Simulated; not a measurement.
The system is linear Fe chain, one bond stretched by 0.9 Å.

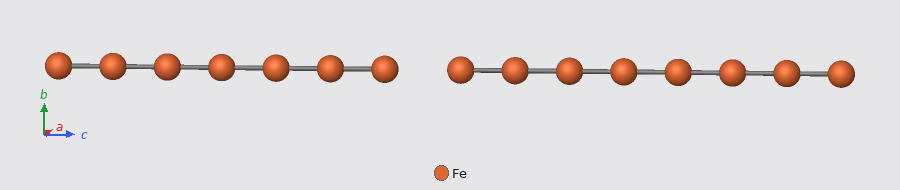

The structure (iron orange). Some periodic images of atoms are drawn too.

The cell holds 14 atoms: 14 Fe. Its edges and angles: a = 7.500 Å, b = 7.500 Å, c = 32.623 Å, α = 90.0°, β = 90.0°, γ = 90.0°. Vacuum lies along a and b. The structure's axis is c.

```xyz
14
Lattice="7.5000 0.0000 0.0000 0.0000 7.5000 0.0000 0.0000 0.0000 32.6233" Properties=species:S:1:pos:R:3
Fe    3.7500    3.7500    0.0000
Fe    3.7500    3.7500    2.2659
Fe    3.7500    3.7500    4.5319
Fe    3.7500    3.7500    6.7978
Fe    3.7500    3.7500    9.0638
Fe    3.7500    3.7500   11.3297
Fe    3.7500    3.7500   13.5957
Fe    3.7500    3.7500   16.7616
Fe    3.7500    3.7500   19.0276
Fe    3.7500    3.7500   21.2935
Fe    3.7500    3.7500   23.5595
Fe    3.7500    3.7500   25.8254
Fe    3.7500    3.7500   28.0914
Fe    3.7500    3.7500   30.3573
```

Computed with an electronic-structure code: DFT PBE, plane waves, PAW; transmission of a junction in a chain. Settings: lattice sites 14, setting base run, cutoff 420 eV, 1×1×4 k-mesh, Fermi-Dirac occupations, smearing width 0.05 eV, collinear spin, defect one bond stretched by 0.9 A, box width 7.5 Å, starting moments on Fe, summing to 41.3 μB. The run is spin-polarised.

Question: Give the transmission against energy at this level of theory.

Each channel passes at most one electron wave, so a value between whole numbers means that at least one channel is partly reflected. At the Fermi level the transmission is 0.909 (spin up) and 1.43 (spin down).

Transmission against energy, zero at the Fermi level:

```
energy (eV)  spin up  spin down
     -2.000     1.18      0.535
     -1.790     1.13      0.561
     -1.615     1.15      0.583
     -1.405     1.14      0.625
     -1.195     1.11      0.688
     -0.985    0.960      0.805
     -0.810    0.954      0.925
     -0.600    0.939       1.20
     -0.390    0.920       1.23
     -0.215    0.910       1.22
     -0.005    0.909       1.43
      0.205    0.921       1.21
      0.415    0.939       1.51
      0.590    0.954       1.54
      0.800    0.968       1.66
      1.010    0.978       1.62
      1.185    0.984       1.64
      1.395     1.07       1.74
      1.605     1.97       1.83
      1.815     2.21       1.61
```

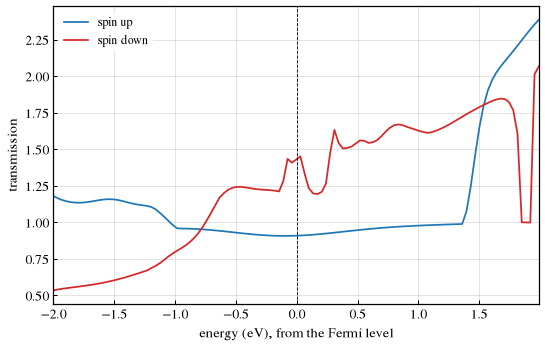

Transmission against energy.

The run (SCF and transmission, PBE, spin-polarised, Fe, 14 atoms, k-mesh 1×1×4, cutoff 420 eV) took 2.4 min on 4 threads of Arm Neoverse V2, shared host.

[Logs are printed without paths, hosts, clocks, repeated set-up lines and the standing remarks that a program may print on its own settings, such as how far it seeks lower states.]

[Hosts, paths, dates, database ids (printed as entryN), source tags and the programs' standing remarks are cut or masked in the printed files.]
